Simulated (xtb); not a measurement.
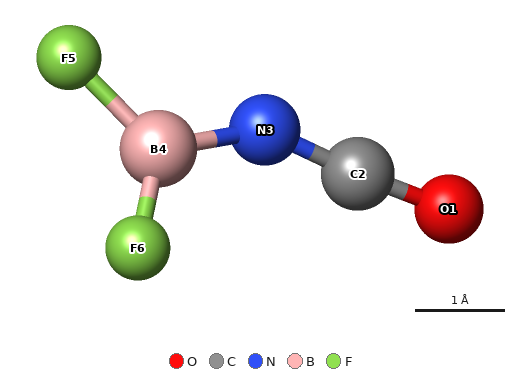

**Figure 1.** The structure as given in the input (ball-and-stick view, seen at a tilt; atoms are numbered from 1 in the order of the input). Bond lengths as drawn: B–F 1.32 to 1.45 Å, B–N 1.41 Å, C–N 1.20 Å and C–O 1.16 Å.

## Geometry relaxation of CBF₂NO (part 1 of 4)

System: CBF₂NO.
Method: GFN1-xTB, ALPB solvent water (xtb 6.7.1).

**The program's output**
```
* xtb version 6.7.1
   ID    Z sym.   atoms
    1    8 O      1
    2    6 C      2
    3    7 N      3
    4    5 B      4
    5    9 F      5, 6

           -------------------------------------------------
          |                Calculation Setup                |
           -------------------------------------------------

          program call               : xtb coord --pop -I xcontrol --alpb water --ohess normal --gfn 1 -u 0
          coordinate file            : coord
          omp threads                :                     1

           -------------------------------------------------
          |                 G F N 1 - x T B                 |
           -------------------------------------------------

      * Hamiltonian:
        H0-scaling (s, p, d)           1.850000    2.250000    2.000000
        zeta-weighting                 0.000000
      * Dispersion:
        s8                             2.400000
        a1                             0.630000
        a2                             5.000000
        s9                             0.000000
      * Repulsion:
        kExp                           1.500000
        rExp                           1.000000
      * Coulomb:
        alpha                          2.000000
        third order                    atomic
        anisotropic                    false
      * Halogen bond correction:
        rad-scale                      1.300000
        damping                        0.440000

      * Solvation model:               ALPB
        Solvent                        water
        Parameter file                 internal GFN1-xTB/ALPB
        Dielectric constant                8.0200E+01
        Reference state                gsolv [1 M gas/solution]
        Free energy shift                  4.2456E-03 Eh       2.6642E+00 kcal/mol
        Temperature                        2.9815E+02 K
        Density                            1.0000E+00 kg/L
        Solvent mass                       1.8000E+01 g/mol
        Interaction kernel             P16
        Born radius scaling (c1)           1.9452E+00
        Born radii integrator          GBOBC
        Born offset                        0.0000E+00 a0       0.0000E+00 AA
        H-bond correction              true
        Ion screening                  false
        Surface tension                    1.0000E-05 Eh       1.5569E+01 dyn/cm
        Grid points                               230 per atom

          ...................................................
          :                      SETUP                      :
          :.................................................:
          :  # basis functions                  24          :
          :  # atomic orbitals                  24          :
          :  # shells                           12          :
          :  # electrons                        32          :
          :  # halogen bonds                     0          :
          :  max. iterations                   250          :
          :  Hamiltonian                  GFN1-xTB          :
          :  restarted?                      false          :
          :  GBSA solvation                   true          :
          :  PC potential                    false          :
          :  electronic temp.          300.0000000     K    :
          :  accuracy                    1.0000000          :
          :  -> integral cutoff          0.2500000E+02      :
          :  -> integral neglect         0.1000000E-07      :
          :  -> SCF convergence          0.1000000E-05 Eh   :
          :  -> wf. convergence          0.2000000E-04 e    :
          :  Broyden damping             0.4000000          :
          :  net charge                          0          :
          :  unpaired electrons                  0          :
          ...................................................

 iter      E             dE          RMSdq      gap      omega  full diag
   1    -21.7994870 -0.217995E+02  0.952E+00    6.85       0.0  T
   2    -21.9596428 -0.160156E+00  0.526E+00    5.60       1.0  T
   3    -21.9610846 -0.144188E-02  0.253E+00    5.82       1.0  T
   4    -21.9629302 -0.184557E-02  0.407E-01    5.75       1.0  T
   5    -21.9638021 -0.871927E-03  0.389E-02    5.78       1.0  T
   6    -21.9638106 -0.848597E-05  0.945E-03    5.77       4.3  T
   7    -21.9638111 -0.492088E-06  0.880E-04    5.77      46.4  T
   8    -21.9638111 -0.238460E-08  0.302E-04    5.77     135.1  T
   9    -21.9638111 -0.104194E-09  0.678E-05    5.77     601.8  T
  10    -21.9638111 -0.423128E-11  0.412E-06    5.77    9907.6  T

   *** convergence criteria satisfied after 10 iterations ***

         #    Occupation            Energy/Eh            Energy/eV
      -------------------------------------------------------------
         1        2.0000           -0.8993155             -24.4716
       ...           ...                  ...                  ...
        10        2.0000           -0.6114903             -16.6395
        11        2.0000           -0.6061612             -16.4945
        12        2.0000           -0.5677878             -15.4503
        13        2.0000           -0.5619231             -15.2907
        14        2.0000           -0.5512963             -15.0015
        15        2.0000           -0.5214468             -14.1893
        16        2.0000           -0.5193576             -14.1324 (HOMO)
        17                         -0.3074634              -8.3665 (LUMO)
        18                         -0.2663029              -7.2465
        19                         -0.1977640              -5.3814
        20                         -0.0876648              -2.3855
        21                          0.2026731               5.5150
       ...                                ...                  ...
        24                          1.4244745              38.7619
      -------------------------------------------------------------
                  HL-Gap            0.2118942 Eh            5.7659 eV
             Fermi-level           -0.4134105 Eh          -11.2495 eV

 SCC (total)                   0 d,  0 h,  0 min,  0.004 sec
 SCC setup                      ...        0 min,  0.000 sec (  4.391%)
 Dispersion                     ...        0 min,  0.000 sec (  0.632%)
 classical contributions        ...        0 min,  0.000 sec (  0.167%)
 integral evaluation            ...        0 min,  0.001 sec ( 22.944%)
 iterations                     ...        0 min,  0.001 sec ( 33.019%)
 molecular gradient             ...        0 min,  0.001 sec ( 36.980%)
 printout                       ...        0 min,  0.000 sec (  1.672%)

         :::::::::::::::::::::::::::::::::::::::::::::::::::::
         ::                     SUMMARY                     ::
         :::::::::::::::::::::::::::::::::::::::::::::::::::::
         :: total energy             -21.793717879814 Eh    ::
         :: total w/o Gsasa/hb       -21.797897319008 Eh    ::
         :: gradient norm              0.087899646519 Eh/a0 ::
         :: HOMO-LUMO gap              5.765935051483 eV    ::
         ::.................................................::
         :: SCC energy               -21.963811121205 Eh    ::
         :: -> electrostatic           0.095321339541 Eh    ::
         :: -> Gsolv                   0.002718856734 Eh    ::
         ::    -> Gelec               -0.001460582461 Eh    ::
         ::    -> Gsasa                0.001419092801 Eh    ::
         ::    -> Ghb                 -0.001485260278 Eh    ::
         ::    -> Gshift               0.004245606671 Eh    ::
         :: repulsion energy           0.171483232102 Eh    ::
         :: dispersion energy         -0.001389990711 Eh    ::
         :: halogen bond corr.         0.000000000000 Eh    ::
         :: add. restraining           0.000000000000 Eh    ::
         :: total charge              -0.000000000000 e     ::
         :::::::::::::::::::::::::::::::::::::::::::::::::::::

      -----------------------------------------------------------
     |                   =====================                   |
     |                        A N C O P T                        |
     |                   =====================                   |
     |               Approximate Normal Coordinate               |
     |                Rational Function Optimizer                |
      -----------------------------------------------------------
      -----------------------------------------------------------
     |                   =====================                   |
     |                        A N C O P T                        |
     |                   =====================                   |
     |               Approximate Normal Coordinate               |
     |                Rational Function Optimizer                |
      -----------------------------------------------------------

          ...................................................
          :                      SETUP                      :
          :.................................................:
          :   optimization level            normal          :
          :   max. optcycles                   200          :
          :   ANC micro-cycles                  20          :
          :   degrees of freedom                12          :
          :.................................................:
          :   RF solver                   davidson          :
          :   write xtbopt.log                true          :
          :   linear?                        false          :
          :   energy convergence         0.5000000E-05 Eh   :
          :   grad. convergence          0.1000000E-02 Eh/α :
          :   maxmium RF displ.          1.0000000          :
          :   Hlow (freq-cutoff)         0.1000000E-01      :
          :   Hmax (freq-cutoff)         5.0000000          :
          :   S6 in model hess.         20.0000000          :
          ...................................................

generating ANC from exact Hessian ...
Using Lindh-Hessian (1995)
 Shifting diagonal of input Hessian by    9.4606020639179979E-003
 Lowest  eigenvalues of input Hessian
    0.000000    0.000000    0.000000    0.000000    0.000000    0.000000
    0.010000    0.035451    0.051771    0.135336    0.229703    0.258928
    0.434840    0.994379    1.245111    1.601947    1.848752    3.104069
 Highest eigenvalues
    0.434840    0.994379    1.245111    1.601947    1.848752    3.104069

........................................................................
.............................. CYCLE    1 ..............................
........................................................................

 iter      E             dE          RMSdq      gap      omega  full diag
   1    -21.9638111 -0.219638E+02  0.570E-08    5.77       0.0  T
   2    -21.9638111 -0.213163E-13  0.202E-08    5.77  100000.0  T
   3    -21.9638111  0.355271E-14  0.989E-09    5.77  100000.0  T
     SCC iter.                  ...        0 min,  0.000 sec
     gradient                   ...        0 min,  0.001 sec
 * total energy  :   -21.7937179 Eh     change       -0.9592327E-13 Eh
   gradient norm :     0.0878997 Eh/α   predicted     0.0000000E+00 (-100.00%)
   displ. norm   :     0.1348577 α      lambda       -0.9061718E-02
   maximum displ.:     0.0830295 α      in ANC's #7, #6, #8, ...

........................................................................
.............................. CYCLE    2 ..............................
........................................................................

 iter      E             dE          RMSdq      gap      omega  full diag
   1    -21.9822042 -0.219822E+02  0.177E-01    5.97       0.0  T
   2    -21.9824161 -0.211929E-03  0.820E-02    5.95       1.0  T
   3    -21.9824257 -0.964215E-05  0.417E-02    5.94       1.0  T
   4    -21.9824259 -0.140037E-06  0.174E-02    5.94       2.4  T
   5    -21.9824262 -0.346043E-06  0.207E-03    5.93      19.8  T
   6    -21.9824263 -0.226489E-07  0.372E-04    5.94     109.8  T
   7    -21.9824263 -0.112268E-08  0.229E-05    5.94    1781.9  T
   8    -21.9824263 -0.389733E-11  0.337E-06    5.94   12131.0  T
     SCC iter.                  ...        0 min,  0.001 sec
     gradient                   ...        0 min,  0.001 sec
 * total energy  :   -21.8008675 Eh     change       -0.7149597E-02 Eh
   gradient norm :     0.0555602 Eh/α   predicted    -0.4613260E-02 ( -35.48%)
   displ. norm   :     0.1532074 α      lambda       -0.6733858E-02
   maximum displ.:     0.0843087 α      in ANC's #7, #8, #6, ...

........................................................................
.............................. CYCLE    3 ..............................
........................................................................

 iter      E             dE          RMSdq      gap      omega  full diag
   1    -21.9955157 -0.219955E+02  0.260E-01    6.15       0.0  T
   2    -21.9961136 -0.597866E-03  0.105E-01    6.12       1.0  T
   3    -21.9961435 -0.299800E-04  0.527E-02    6.09       1.0  T
   4    -21.9961453 -0.173872E-05  0.297E-02    6.09       1.4  T
   5    -21.9961458 -0.469409E-06  0.291E-03    6.09      14.0  T
   6    -21.9961458 -0.441768E-07  0.589E-04    6.09      69.3  T
   7    -21.9961458 -0.242537E-08  0.291E-05    6.09    1404.0  T
   8    -21.9961458 -0.616751E-11  0.485E-06    6.09    8421.6  T
     SCC iter.                  ...        0 min,  0.001 sec
     gradient                   ...        0 min,  0.001 sec
 * total energy  :   -21.8026427 Eh     change       -0.1775173E-02 Eh
   gradient norm :     0.0319850 Eh/α   predicted    -0.3445956E-02 (  94.12%)
   displ. norm   :     0.0644907 α      lambda       -0.1861140E-02
   maximum displ.:     0.0408102 α      in ANC's #6, #7, #8, ...

........................................................................
.............................. CYCLE    4 ..............................
........................................................................

 iter      E             dE          RMSdq      gap      omega  full diag
   1    -21.9902654 -0.219903E+02  0.967E-02    5.99       0.0  T
   2    -21.9903361 -0.707691E-04  0.416E-02    6.00       1.0  T
   3    -21.9903395 -0.339670E-05  0.209E-02    6.01       2.0  T
   4    -21.9903396 -0.259349E-07  0.932E-03    6.01       4.4  T
   5    -21.9903397 -0.101182E-06  0.100E-03    6.01      40.7  T
   6    -21.9903397 -0.546732E-08  0.182E-04    6.01     224.5  T
   7    -21.9903397 -0.253035E-09  0.113E-05    6.01    3618.9  T
     SCC iter.                  ...        0 min,  0.001 sec
     gradient                   ...        0 min,  0.001 sec
 * total energy  :   -21.8034189 Eh     change       -0.7762345E-03 Eh
   gradient norm :     0.0104094 Eh/α   predicted    -0.9344380E-03 (  20.38%)
   displ. norm   :     0.0206949 α      lambda       -0.1153634E-03
   maximum displ.:     0.0151854 α      in ANC's #3, #6, #10, ...

........................................................................
.............................. CYCLE    5 ..............................
........................................................................

 iter      E             dE          RMSdq      gap      omega  full diag
   1    -21.9906593 -0.219907E+02  0.213E-02    6.01       0.0  T
   2    -21.9906639 -0.458544E-05  0.790E-03    6.01       5.2  T
   3    -21.9906642 -0.282899E-06  0.278E-03    6.01      14.7  T
   4    -21.9906642 -0.250852E-07  0.173E-03    6.01      23.6  T
   5    -21.9906642 -0.120421E-08  0.373E-04    6.01     109.5  T
   6    -21.9906642 -0.342251E-09  0.702E-05    6.01     581.7  T
   7    -21.9906642 -0.267200E-10  0.213E-06    6.01   19147.0  T
     SCC iter.                  ...        0 min,  0.001 sec
     gradient                   ...        0 min,  0.001 sec
 * total energy  :   -21.8035101 Eh     change       -0.9117572E-04 Eh
   gradient norm :     0.0051825 Eh/α   predicted    -0.5770782E-04 ( -36.71%)
   displ. norm   :     0.0610774 α      lambda       -0.1729375E-03
   maximum displ.:     0.0447530 α      in ANC's #3, #6, #1, ...

........................................................................
.............................. CYCLE    6 ..............................
........................................................................
```

The xtb run behind this (6 atoms in its input) took 0.18 s of wall time on one thread of Intel Xeon Platinum 8488C (Sapphire Rapids). The command was `xtb coord --pop -I xcontrol --alpb water --ohess normal --gfn 1 -u 0 > run.log 2> xtb.err`. The host was shared, so the time is rough.
